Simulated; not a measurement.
## Electronic structure of CH4AlBO in real space

Input

```
crystal:
  periodic: [false, false, false]
  atoms:
    - { symbol: C, position_ang: [-0.2375, 1.2041, -0.3208] }
    - { symbol: B, position_ang: [0.5439, 0.0618, 0.3085] }
    - { symbol: O, position_ang: [1.6337, -0.9207, 0.225] }
    - { symbol: Al, position_ang: [0.3979, -1.9715, 0.6602] }
    - { symbol: H, position_ang: [0.3638, 2.1366, -0.4517] }
    - { symbol: H, position_ang: [-1.1499, 1.5046, 0.3195] }
    - { symbol: H, position_ang: [-0.6261, 0.9442, -1.3295] }
    - { symbol: H, position_ang: [-0.8336, -3.0162, 0.5329] }
basis:
  gaussian: { orbitals: def2-SVP }
hamiltonian:
  xc: pbe0
  dispersion: d4
relax:
  f_tol: 0.02
  max_steps: 40
output:
  orbitals: {}
```

Launched as:

```sh
dft run input.yaml --threads 1 --pin off --max-ram 2048MiB --backend cpu --events-out ev --progress --plain --runs-dir out
```

The fields are those of the relaxed geometry.

All numbers below come from RKS PBE0-D4/def2-SVP.

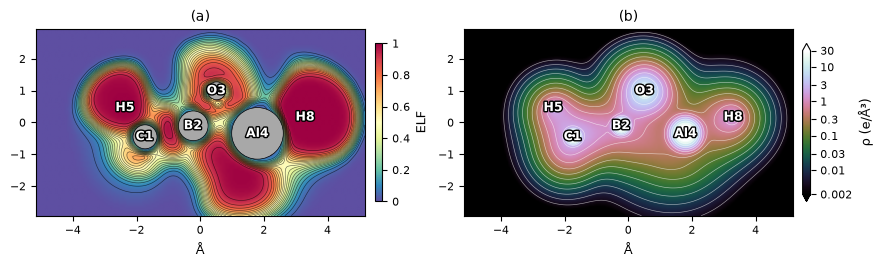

Figure 1. (a) ELF; (b) total electron density on the plane of atoms C1, B2 and Al4. Grey discs cover the atomic cores in the ELF map.

> What does the map show?

The plane passes through C, B, O, Al and H nuclei. B–O (1.32 Å): the density is about 2.4 e/Å³ at the midpoint; the ELF peaks at about 0.90 between the atoms (a shared but strongly polarised pair). C–B (1.55 Å): ρ at the midpoint is about 1.4 e/Å³; the ELF peaks at about 1 between the atoms; a covalent bond. Al–O (1.85 Å): ρ at the midpoint is about 0.61 e/Å³; the ELF peaks at about 0.85 in the valence shell of O, 0.6 Å from its nucleus, and is about 0.35 at the midpoint. Al–B (2.03 Å): ρ at the midpoint is about 0.49 e/Å³; the ELF peaks at about 0.60 in the valence shell of B, 0.9 Å from its nucleus, and is about 0.50 at the midpoint. C–H (1.10 Å): ρ at the midpoint is about 1.9 e/Å³; the ELF climbs to about 1 towards the hydrogen, as it does in any bond to H: a covalent bond by its length. The ELF also peaks beside Al4 and O3, away from the bonds: lone-pair regions.

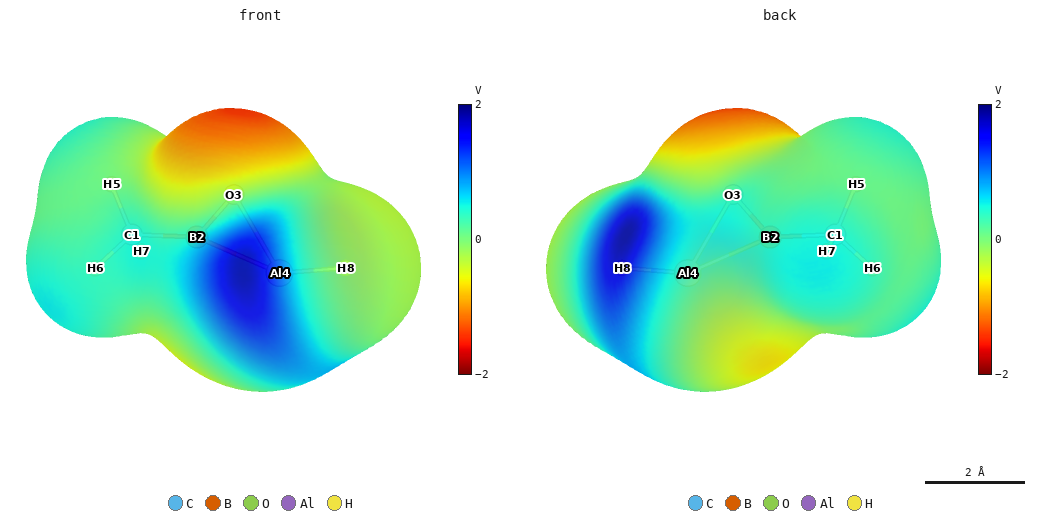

Figure 2. The electrostatic potential painted on the density surface at 0.001 e/bohr³, seen from the front and from behind; red is negative and blue positive.

> Where is the surface potential most negative and most positive?

The most negative region (about −1.4 V) lies over O3, the most positive (about +1.8 V) over Al4. O3 is a likely acceptor of a hydrogen bond.

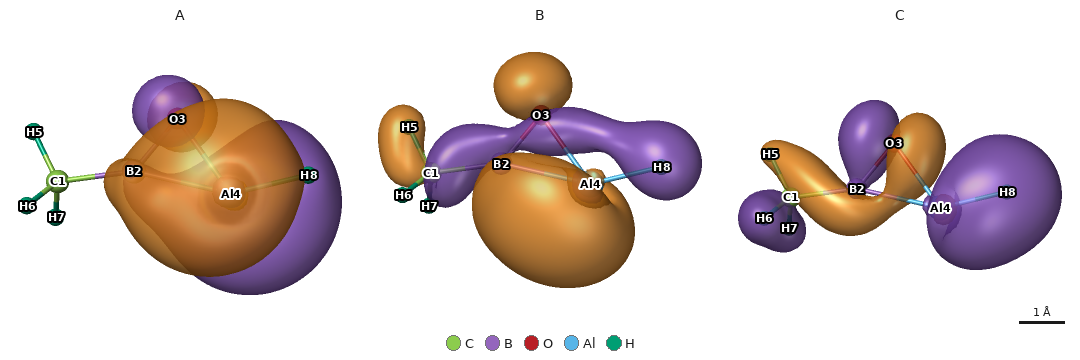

Figure 3. Three frontier orbitals at ±0.08 Å⁻³ᐟ² (orange and purple are the two phases), in no order.

> Which picture is the HOMO−1, the HOMO and the LUMO?

C is the HOMO−1 (−9.56 eV). It lies mainly on H8 (about 35 %), Al4 (about 30 %), O3 (about 20 %), C1 (about 5 %) and B2 (about 5 %). B is the HOMO (−5.86 eV). By Hirshfeld shares it lies mainly on Al4 (about 45 %), B2 (about 25 %) and O3 (about 20 %). A is the LUMO (−1.36 eV). It lies mainly on Al4 (about 75 %), O3 (about 10 %) and B2 (about 10 %).

> What is the HOMO–LUMO gap?

4.50 eV between the orbital energies.

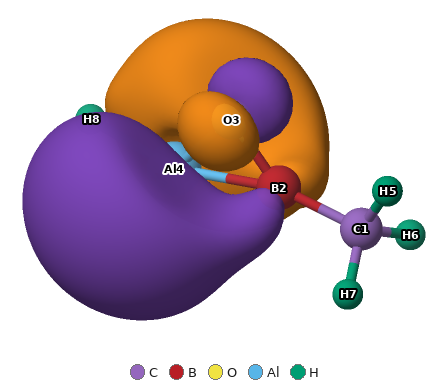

Figure 4. One frontier orbital at ±0.08 Å⁻³ᐟ² (orange and purple are the two phases), seen at an oblique angle.

> Which orbital is it: HOMO or LUMO?

The LUMO, at −1.36 eV. It lies mainly on Al4 (about 75 %), O3 (about 10 %) and B2 (about 10 %).

Time and hardware: the PBE0-D4/def2-SVP relaxation behind this (8 atoms in its input) needed 44 s of wall time on one thread of Arm Neoverse V1, with a peak memory of 0.15 GiB. The host was shared, so the time is rough. The program was a development build.
